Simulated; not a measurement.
# Run report: CH₃ClGeO, geometry relaxation

System: CH₃ClGeO.
Method: PBE0/def2-SVP, RKS.

Figures and captions count atoms from 1; the log counts them from 0 in places.

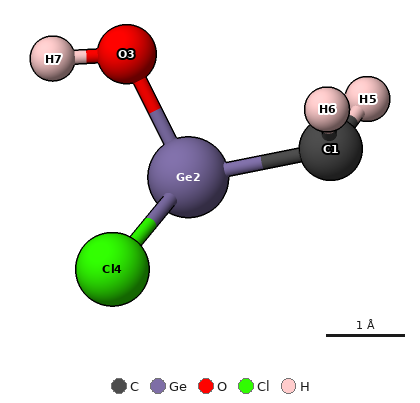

*The starting structure (ball-and-stick view, seen at a tilt; atoms are numbered from 1 in the order of the input). Sticks mark near contacts.*

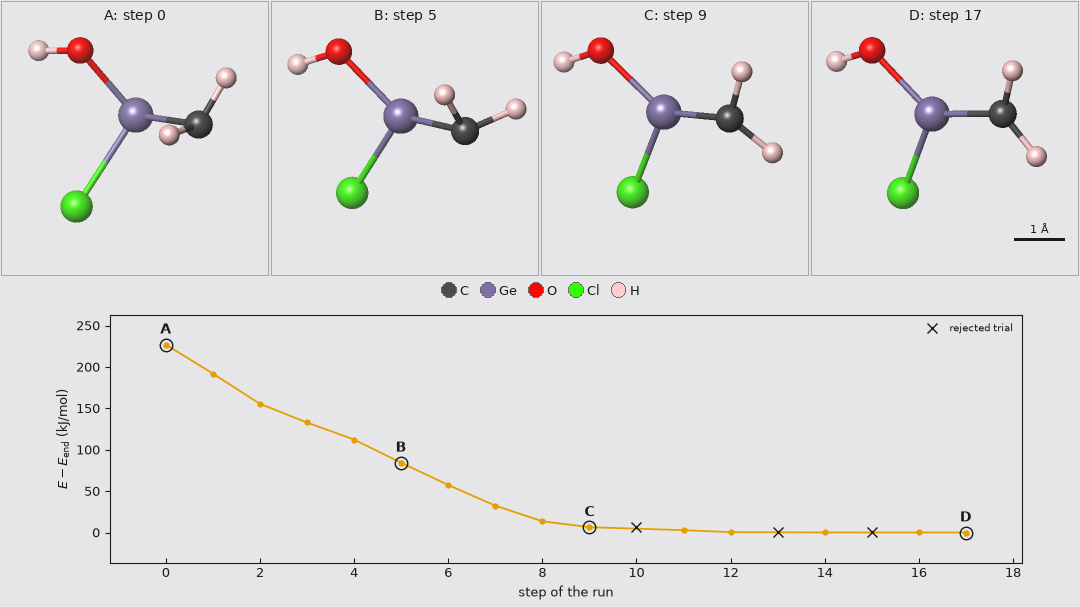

*Frames of the relaxation (ball-and-stick view, seen at a tilt) above the curves, on which the letters mark them (the first geometry is step 0 here and step 1 in the log).*

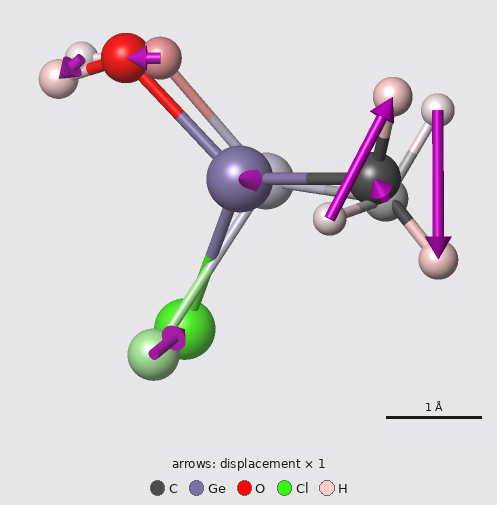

*Start (faint) and end (solid) with the displacements as pink arrows, at true length (ball-and-stick view, seen at a tilt). The two geometries are laid on each other by the best rigid fit.*

Over 17 geometry steps the energy falls by 227.0 kJ/mol. The largest force component goes from 1.1 to 0.0067 eV/Å. The line search rejected the trial steps at points 10, 13, 15 (counted from 0) and went back. H5 moves most after the best rigid fit: 1.57 Å. By element the largest moves are H 1.57 Å, Cl 0.69 Å, Ge 0.68 Å, O 0.36 Å, C 0.30 Å. Distances before and after: C1–Ge2 1.958 → 1.754 Å, Ge2–Cl4 2.184 → 2.143 Å, Ge2–O3 1.780 → 1.754 Å. Among the angles that change: C1–Ge2–O3 104.8° → 126.4°, C1–Ge2–Cl4 109.0° → 125.9°, Ge2–C1–H6 107.2° → 119.5°. (Atoms are counted from 1 in the order of the input.)

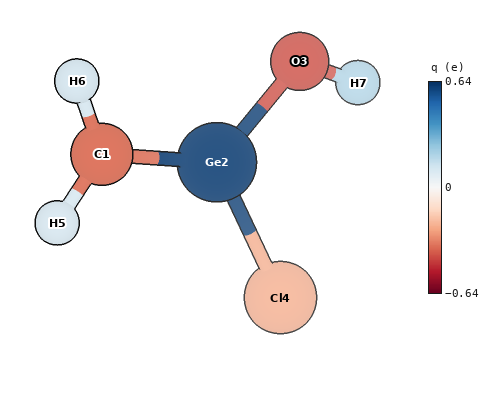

*Mulliken charges, as the colour of each atom (ball-and-stick view, seen at a tilt; atoms are numbered from 1 in the order of the input).*

By element: C −0.35, Ge +0.61, O −0.41, Cl −0.24 and H +0.09 to +0.20 e.

These pictures come from the run below.

The input:
```yaml
crystal:
  periodic: [false, false, false]
  atoms:
    - symbol: C
      position_ang: [0.070000, 1.235100, -0.045900]
    - symbol: Ge
      position_ang: [-0.661500, -0.553500, 0.272700]
    - symbol: O
      position_ang: [0.714600, -1.504600, 0.880000]
    - symbol: Cl
      position_ang: [-1.247100, -1.432100, -1.639400]
    - symbol: H
      position_ang: [0.419500, 1.652400, 0.898100]
    - symbol: H
      position_ang: [0.906900, 1.122600, -0.737600]
    - symbol: H
      position_ang: [0.584600, -2.453200, 0.797100]
basis:
  gaussian:
    orbitals: def2-SVP
hamiltonian:
  xc: {name: PBE0}
magnetization:
  spin_polarized: false
  initial_magnetization: 0
relax: {}
```

Command:
```bash
dft run in.yaml --threads 1 --pin off --max-ram 3480MiB --events-out events.jsonl --progress --plain --runs-dir runs
```

Log:
```
The last accepted step is kept in runs//last_step.txt (removed where the run ends without a failure and the disk answers)
Functional definition: PBE0
  name "PBE0"
  parameter a = 0.25
  parameter kappa = 0.804
  parameter beta = 0.06672455060314922
  exchange = (1 - a)*pbe_x(kappa = kappa, mu = beta*pi^2/3) + a*exact_x
  correlation = pbe_c(beta = beta)
970 factors; integrals over basis functions are off by at most 3.0e-4 eV
mean field evaluation 1: about -72130.4010 eV, gradient 7.1e1 eV
mean field evaluation 2: about -72090.4975 eV, gradient 1.3e2 eV
mean field evaluation 4: about -72131.7784 eV, gradient 5.0e1 eV
mean field evaluation 8: about -72143.3132 eV, gradient 1.5e0 eV
mean field evaluation 16: about -72143.3316 eV, gradient 5.1e-4 eV
mean field -72143.33155109 eV, -2651.2185339962 hartree, gradient 2.5e-5 eV, S^2 0.000000; 0 other end points of the search recorded, 0 dependent functions left out
the calculation of the forces begins
reference -72143.33157359 eV, -2651.2185348231 hartree; 33, 33 occupied and 60, 60 virtual orbitals, 970 factors
relax step   1: F+E_penalty+E_count = -72143.33155109 eV  Δ(F+E_penalty+E_count) = +0.000e0 eV  max|allowed force component| = 1.054e0 eV/Å  Δτ_max = 0.0000 Å  (32 SCF iters, accepted)
these checks for a lower state are left out or cut short: starts, cluster_reference, orbital_swaps, neighbouring_geometries, increment
970 factors; integrals over basis functions are off by at most 3.3e-4 eV
mean field -72143.69441140 eV, -2651.2318688665 hartree, gradient 1.4e-5 eV, S^2 0.000000; 0 other end points of the search recorded, 0 dependent functions left out
[... from here on the field's lines of each further geometry are left out, up to the last ...]
relax step   2: F+E_penalty+E_count = -72143.69441140 eV  Δ(F+E_penalty+E_count) = -3.629e-1 eV  max|allowed force component| = 9.447e-1 eV/Å  Δτ_max = 0.1947 Å  (41 SCF iters, accepted)
relax step   3: F+E_penalty+E_count = -72144.07341737 eV  Δ(F+E_penalty+E_count) = -3.790e-1 eV  max|allowed force component| = 1.277e0 eV/Å  Δτ_max = 0.1950 Å  (40 SCF iters, accepted)
relax step   4: F+E_penalty+E_count = -72144.30670857 eV  Δ(F+E_penalty+E_count) = -2.333e-1 eV  max|allowed force component| = 1.521e0 eV/Å  Δτ_max = 0.1948 Å  (38 SCF iters, accepted)
relax step   5: F+E_penalty+E_count = -72144.52077664 eV  Δ(F+E_penalty+E_count) = -2.141e-1 eV  max|allowed force component| = 1.335e0 eV/Å  Δτ_max = 0.1826 Å  (33 SCF iters, accepted)
relax step   6: F+E_penalty+E_count = -72144.81029564 eV  Δ(F+E_penalty+E_count) = -2.895e-1 eV  max|allowed force component| = 1.605e0 eV/Å  Δτ_max = 0.1951 Å  (32 SCF iters, accepted)
relax step   7: F+E_penalty+E_count = -72145.08893394 eV  Δ(F+E_penalty+E_count) = -2.786e-1 eV  max|allowed force component| = 1.500e0 eV/Å  Δτ_max = 0.1953 Å  (31 SCF iters, accepted)
relax step   8: F+E_penalty+E_count = -72145.34774515 eV  Δ(F+E_penalty+E_count) = -2.588e-1 eV  max|allowed force component| = 1.115e0 eV/Å  Δτ_max = 0.2000 Å  (31 SCF iters, accepted)
relax step   9: F+E_penalty+E_count = -72145.54273138 eV  Δ(F+E_penalty+E_count) = -1.950e-1 eV  max|allowed force component| = 6.453e-1 eV/Å  Δτ_max = 0.2000 Å  (31 SCF iters, accepted)
relax step  10: F+E_penalty+E_count = -72145.61715336 eV  Δ(F+E_penalty+E_count) = -7.442e-2 eV  max|allowed force component| = 7.026e-1 eV/Å  Δτ_max = 0.2000 Å  (30 SCF iters, accepted)
relax step  11: F+E_penalty+E_count = -72145.61413635 eV  Δ(F+E_penalty+E_count) = +3.017e-3 eV  max|allowed force component| = 2.076e0 eV/Å  Δτ_max = 0.1747 Å  (30 SCF iters, rejected (line search))
relax step  12: F+E_penalty+E_count = -72145.65451193 eV  Δ(F+E_penalty+E_count) = -3.736e-2 eV  max|allowed force component| = 6.538e-1 eV/Å  Δτ_max = 0.0867 Å  (31 SCF iters, accepted)
relax step  13: F+E_penalty+E_count = -72145.67952243 eV  Δ(F+E_penalty+E_count) = -2.501e-2 eV  max|allowed force component| = 2.454e-1 eV/Å  Δτ_max = 0.1000 Å  (31 SCF iters, accepted)
relax step  14: F+E_penalty+E_count = -72145.67448290 eV  Δ(F+E_penalty+E_count) = +5.040e-3 eV  max|allowed force component| = 2.679e-1 eV/Å  Δτ_max = 0.0678 Å  (31 SCF iters, rejected (line search))
relax step  15: F+E_penalty+E_count = -72145.68316246 eV  Δ(F+E_penalty+E_count) = -3.640e-3 eV  max|allowed force component| = 7.033e-2 eV/Å  Δτ_max = 0.0327 Å  (27 SCF iters, accepted)
relax step  16: F+E_penalty+E_count = -72145.68280618 eV  Δ(F+E_penalty+E_count) = +3.563e-4 eV  max|allowed force component| = 7.825e-2 eV/Å  Δτ_max = 0.0270 Å  (28 SCF iters, rejected (line search))
relax step  17: F+E_penalty+E_count = -72145.68360898 eV  Δ(F+E_penalty+E_count) = -4.465e-4 eV  max|allowed force component| = 4.418e-2 eV/Å  Δτ_max = 0.0135 Å  (28 SCF iters, accepted)
the calculation of the forces begins
reference -72145.68398892 eV, -2651.3049844917 hartree; 33, 33 occupied and 60, 60 virtual orbitals, 970 factors
relax step  18: F+E_penalty+E_count = -72145.68396656 eV  Δ(F+E_penalty+E_count) = -3.576e-4 eV  max|allowed force component| = 6.664e-3 eV/Å  Δτ_max = 0.0252 Å  (28 SCF iters, accepted)
970 factors; integrals over basis functions are off by at most 8.6e-4 eV
mean field -72145.68396656 eV, -2651.3049836700 hartree, gradient 8.7e-5 eV, S^2 0.000000; 1 other end points of the search recorded, 0 dependent functions left out
the calculation of the forces begins
reference -72145.68398892 eV, -2651.3049844917 hartree; 33, 33 occupied and 60, 60 virtual orbitals, 970 factors
Total energy: -72145.68398892 eV, -2651.3049844917 hartree
Atom 0 at     0.350040     1.168583     0.103046 Å, force    -0.000063     0.002162     0.001292 eV/Å
Atom 1 at    -0.065908    -0.531809    -0.005408 Å, force    -0.006664    -0.004433    -0.004564 eV/Å
Atom 2 at     0.921254    -1.881438     0.523727 Å, force     0.003542    -0.000375    -0.000870 eV/Å
Atom 3 at    -1.875552    -1.331155    -0.827961 Å, force     0.005574     0.001935     0.003348 eV/Å
Atom 4 at    -0.354905     1.916572    -0.257840 Å, force     0.000264    -0.001602    -0.001228 eV/Å
Atom 5 at     1.304440     1.460857     0.541763 Å, force     0.000504     0.000568     0.001558 eV/Å
Atom 6 at     0.507632    -2.734908     0.347673 Å, force    -0.003158     0.001745     0.000462 eV/Å
Dipole moment:    -0.040225    -0.245062    -0.010471 e Å
```

Trajectory as extended XYZ (Å, eV, eV/Å), 18 frames, from step=1 to step=18:
```
7
Properties=species:S:1:pos:R:3:forces:R:3 step=1 energy=-72143.33155
C     0.0700    1.2351   -0.0459   -1.0540   0.5745  -0.2358
Ge   -0.6615   -0.5535    0.2727    0.3134   0.1497  -0.4155
O     0.7146   -1.5046    0.8800   -0.1986  -0.0929   0.0708
Cl   -1.2471   -1.4321   -1.6394   -0.2726  -0.0934   0.2965
H     0.4195    1.6524    0.8981    0.0411   0.5208   0.3445
H     0.9069    1.1226   -0.7376    0.8368  -0.5849   0.1348
H     0.5846   -2.4532    0.7971    0.3338  -0.4738  -0.1953
7
Properties=species:S:1:pos:R:3:forces:R:3 step=2 energy=-72143.69441
C     0.0558    1.2908   -0.0875   -0.1690  -0.3175  -0.3735
Ge   -0.6231   -0.5265    0.2512    0.9447   0.6941  -0.5614
O     0.7045   -1.5347    0.8972   -0.5259  -0.6580  -0.2329
Cl   -1.3237   -1.4620   -1.5898   -0.2028  -0.0867   0.4757
H     0.3226    1.7700    0.8726   -0.1146   0.2678  -0.0961
H     1.0187    1.0153   -0.6196   -0.2067  -0.1473   0.8290
H     0.6322   -2.4862    0.7011    0.2742   0.2476  -0.0407
7
Properties=species:S:1:pos:R:3:forces:R:3 step=3 energy=-72144.07342
C     0.0495    1.3721   -0.1425    0.6049  -1.2773  -0.1406
Ge   -0.5070   -0.4743    0.1691    1.2433   0.7441  -0.4535
O     0.6859   -1.6033    0.9046   -0.7020  -0.4785  -0.5619
Cl   -1.4218   -1.5368   -1.5033    0.0129   0.0898   0.6013
H     0.2221    1.8808    0.8376   -0.1811  -0.0536  -0.2960
H     1.1099    0.9664   -0.4545   -1.0170   0.4321   0.7275
H     0.6484   -2.5382    0.6140    0.0390   0.5433   0.1232
7
Properties=species:S:1:pos:R:3:forces:R:3 step=4 energy=-72144.30671
C     0.0725    1.4185   -0.1894    1.0014  -1.5214   0.2000
Ge   -0.3472   -0.4269    0.0681    0.4961  -0.0525   0.0857
O     0.6724   -1.6793    0.8888   -0.5494   0.2886  -0.6854
Cl   -1.4942   -1.6033   -1.3822    0.2411   0.3209   0.4891
H     0.1060    1.9384    0.8078   -0.1466  -0.2613  -0.4674
H     1.1757    1.0152   -0.3293   -0.9349   0.7993   0.3146
H     0.6018   -2.5958    0.5611   -0.1077   0.4264   0.0635
7
Properties=species:S:1:pos:R:3:forces:R:3 step=5 energy=-72144.52078
C     0.1319    1.3589   -0.2407    1.2322  -0.2140   1.1397
Ge   -0.2890   -0.3976    0.0902    0.2560  -1.3347  -0.0383
O     0.7169   -1.7134    0.8170   -0.4420   0.4116  -0.5037
Cl   -1.5144   -1.5926   -1.2550   -0.0690   0.2195   0.2934
H    -0.0491    1.9594    0.7138    0.0216  -0.3141  -1.1016
H     1.2640    1.0691   -0.1986   -0.9747   0.7037   0.1738
H     0.5267   -2.6170    0.4982   -0.0240   0.5280   0.0367
7
Properties=species:S:1:pos:R:3:forces:R:3 step=6 energy=-72144.81030
C     0.2225    1.2914   -0.2485    0.7037   0.5626   1.6047
Ge   -0.2543   -0.4380    0.0568    0.2009  -0.7256   0.1830
O     0.7540   -1.7302    0.7765   -0.3345   0.0979  -0.5863
Cl   -1.6183   -1.5784   -1.1658   -0.1461   0.1076   0.1859
H    -0.1725    1.9873    0.5890    0.2292  -0.7338  -1.5354
H     1.3368    1.1557   -0.0396   -0.7555   0.3050   0.0604
H     0.5187   -2.6211    0.4566    0.1023   0.3863   0.0877
7
Properties=species:S:1:pos:R:3:forces:R:3 step=7 energy=-72145.08893
C     0.3024    1.2435   -0.2266   -0.2352   0.6195   1.5003
Ge   -0.2500   -0.4629    0.0843    0.3673  -0.1458  -0.0128
O     0.8032   -1.7493    0.7030   -0.2077  -0.0588  -0.3267
Cl   -1.6797   -1.5527   -1.0901   -0.2703   0.0595   0.1202
H    -0.2651    2.0138    0.4191    0.5517  -0.8533  -1.3880
H     1.3672    1.2065    0.1129   -0.3534   0.1408   0.0834
H     0.5090   -2.6320    0.4225    0.1477   0.2381   0.0235
7
Properties=species:S:1:pos:R:3:forces:R:3 step=8 energy=-72145.34775
C     0.3440    1.2154   -0.1834   -0.1154   0.3574   1.1153
Ge   -0.2160   -0.4832    0.0770    0.1220   0.0774  -0.0485
O     0.8351   -1.7791    0.6528   -0.0585  -0.0474  -0.2145
Cl   -1.7558   -1.5172   -1.0107   -0.1475   0.0947   0.1131
H    -0.3090    2.0441    0.2263    0.4375  -0.7770  -0.8791
H     1.3569    1.2461    0.2798   -0.3243   0.1119  -0.0722
H     0.5318   -2.6594    0.3831    0.0862   0.1830  -0.0140
7
Properties=species:S:1:pos:R:3:forces:R:3 step=9 energy=-72145.54273
C     0.3787    1.1824   -0.1162   -0.2085   0.3924   0.6453
Ge   -0.1915   -0.5001    0.0736    0.0460   0.0418  -0.0465
O     0.8620   -1.8038    0.6091    0.0101  -0.0078  -0.1012
Cl   -1.8206   -1.4728   -0.9382   -0.0473   0.1124   0.0827
H    -0.3253    2.0355    0.0272    0.3229  -0.6282  -0.4634
H     1.3314    1.3044    0.4286   -0.1441   0.0158  -0.0891
H     0.5523   -2.6789    0.3409    0.0209   0.0736  -0.0278
7
Properties=species:S:1:pos:R:3:forces:R:3 step=10 energy=-72145.61715
C     0.4023    1.1891   -0.0535   -0.2344   0.0768   0.4804
Ge   -0.0853   -0.5295    0.0562   -0.0081   0.2990   0.0305
O     0.8965   -1.9080    0.5560   -0.0664   0.0662  -0.1332
Cl   -1.8475   -1.3541   -0.8631    0.0550   0.0471   0.0234
H    -0.3860    1.9736   -0.1477    0.4712  -0.7026  -0.1308
H     1.2947    1.4690    0.5361   -0.2510  -0.1442  -0.2621
H     0.5124   -2.7733    0.3410    0.0337   0.3578  -0.0083
7
Properties=species:S:1:pos:R:3:forces:R:3 step=11 energy=-72145.61414 accepted=F
C     0.3939    1.1314    0.0125   -0.1190   2.0760  -0.0646
Ge   -0.1206   -0.5115    0.1201   -0.0365  -1.2444  -0.0437
O     0.9196   -1.8680    0.5227   -0.0895  -0.1775   0.0619
Cl   -1.8595   -1.3088   -0.8086   -0.3082  -0.1357  -0.1326
H    -0.3527    1.9077   -0.3061    0.7175  -0.7058   0.3692
H     1.2693    1.4396    0.6047   -0.2100  -0.0128  -0.2574
H     0.5370   -2.7237    0.2797    0.0456   0.2001   0.0672
7
Properties=species:S:1:pos:R:3:forces:R:3 step=12 energy=-72145.65451
C     0.3852    1.1763    0.0305   -0.4533  -0.0438   0.0028
Ge   -0.1170   -0.5230    0.0280    0.0934   0.2916   0.0023
O     0.9102   -1.8474    0.5505   -0.0771  -0.1232  -0.0659
Cl   -1.8882   -1.3618   -0.8561    0.1086   0.0638   0.0600
H    -0.3779    1.9452   -0.2165    0.6538  -0.3941   0.1703
H     1.3308    1.3929    0.5524   -0.3625   0.1292  -0.1867
H     0.5439   -2.7155    0.3361    0.0371   0.0765   0.0172
7
Properties=species:S:1:pos:R:3:forces:R:3 step=13 energy=-72145.67952
C     0.3606    1.1574    0.1014   -0.2142   0.2454  -0.1217
Ge   -0.0760   -0.5369    0.0120    0.0205  -0.0507  -0.0172
O     0.9110   -1.8846    0.5436   -0.0245  -0.0887  -0.0119
Cl   -1.8871   -1.3092   -0.8398    0.0701   0.0106   0.0478
H    -0.3575    1.9005   -0.2544    0.0462  -0.0918   0.0224
H     1.3051    1.4866    0.5287    0.1033  -0.0912   0.0744
H     0.5310   -2.7471    0.3336   -0.0015   0.0665   0.0062
7
Properties=species:S:1:pos:R:3:forces:R:3 step=14 energy=-72145.67448 accepted=F
C     0.3469    1.1646    0.0941   -0.1313   0.0054   0.0085
Ge   -0.0705   -0.5296   -0.0362   -0.0389  -0.1075   0.1291
O     0.8831   -1.8631    0.5893    0.0200  -0.0260  -0.0723
Cl   -1.8926   -1.3457   -0.8002   -0.0457  -0.0141  -0.0839
H    -0.3276    1.9357   -0.2670   -0.0755   0.0443  -0.0733
H     1.2924    1.4251    0.5542    0.2679   0.0880   0.0586
H     0.5554   -2.7203    0.2909    0.0035   0.0099   0.0333
7
Properties=species:S:1:pos:R:3:forces:R:3 step=15 energy=-72145.68316
C     0.3521    1.1681    0.0987   -0.0703  -0.0303  -0.0402
Ge   -0.0787   -0.5319    0.0096    0.0296   0.0461  -0.0097
O     0.9061   -1.8786    0.5510    0.0155   0.0165   0.0052
Cl   -1.8820   -1.3299   -0.8268    0.0029   0.0001   0.0034
H    -0.3491    1.9197   -0.2658    0.0270  -0.0374   0.0265
H     1.3060    1.4559    0.5399    0.0211   0.0075   0.0156
H     0.5326   -2.7366    0.3183   -0.0257  -0.0025  -0.0008
7
Properties=species:S:1:pos:R:3:forces:R:3 step=16 energy=-72145.68281 accepted=F
C     0.3585    1.1676    0.0865   -0.0783  -0.0211  -0.0066
Ge   -0.0728   -0.5315    0.0025    0.0092   0.0162   0.0193
O     0.9170   -1.8798    0.5310    0.0207   0.0431   0.0054
Cl   -1.8843   -1.3294   -0.8160    0.0103  -0.0029  -0.0198
H    -0.3466    1.9172   -0.2729    0.0133  -0.0178   0.0184
H     1.2933    1.4584    0.5637    0.0561   0.0140  -0.0127
H     0.5220   -2.7357    0.3303   -0.0313  -0.0315  -0.0041
7
Properties=species:S:1:pos:R:3:forces:R:3 step=17 energy=-72145.68361
C     0.3521    1.1682    0.0991   -0.0442  -0.0097  -0.0233
Ge   -0.0740   -0.5316    0.0050    0.0182   0.0209  -0.0052
O     0.9115   -1.8797    0.5417    0.0079   0.0042   0.0001
Cl   -1.8791   -1.3305   -0.8267    0.0005  -0.0002   0.0011
H    -0.3515    1.9181   -0.2630    0.0186  -0.0238   0.0164
H     1.3051    1.4583    0.5412    0.0128   0.0043   0.0087
H     0.5229   -2.7361    0.3277   -0.0138   0.0043   0.0023
7
Properties=species:S:1:pos:R:3:forces:R:3 step=18 energy=-72145.68397
C     0.3500    1.1686    0.1030   -0.0001   0.0022   0.0013
Ge   -0.0659   -0.5318   -0.0054   -0.0067  -0.0044  -0.0046
O     0.9213   -1.8814    0.5237    0.0035  -0.0004  -0.0009
Cl   -1.8756   -1.3312   -0.8280    0.0056   0.0019   0.0033
H    -0.3549    1.9166   -0.2578    0.0003  -0.0016  -0.0012
H     1.3044    1.4609    0.5418    0.0005   0.0006   0.0016
H     0.5076   -2.7349    0.3477   -0.0032   0.0017   0.0005
```

Results in brief:

| quantity | value |
| --- | --- |
| outcome | converged |
| total energy | −2651.304984 hartree |
| basis functions | 93 |
| largest force | 0.009 eV/Å |
| SCF solution under orbital rotations | stable |
| dipole moment | 1.19 D |
| hardware | 1 thread of Arm Neoverse V2, 24 GiB of memory available, shared host |
| wall time | 73 s |
| peak memory | 0.2 GiB |
